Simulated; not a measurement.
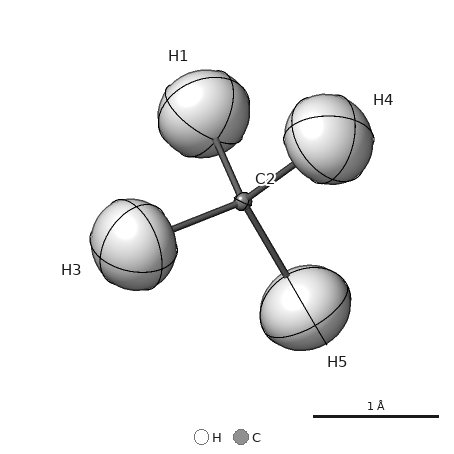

Displacement ellipsoids at the 50 % level, enlarged 3 times, from the internal vibrations of the free molecule (harmonic, no overall translation or rotation; no half-axis is drawn under 0.075 Å). Vibrations computed with RKS PBE0-D4/def2-TZVP. Temperature: 100 K.

> Which atom has the largest mean-square displacement?

H1, H3, H4, H5, with U_eq = 0.0061 Å².

List U_eq and the three principal root-mean-square amplitudes for each kind of atom.

```
          atom  U_eq (Å²)   rms amplitudes (Å)
H1, H3, H4, H5     0.0061  0.071, 0.081, 0.081
            C2    0.00021  0.014, 0.014, 0.014
```

Time and hardware: the PBE0-D4/def2-TZVP vibrational analysis behind this (5 atoms in its input) took 8.5 s on 8 threads of Intel Xeon at 2.5 GHz. The host was shared, and the program was a development build.
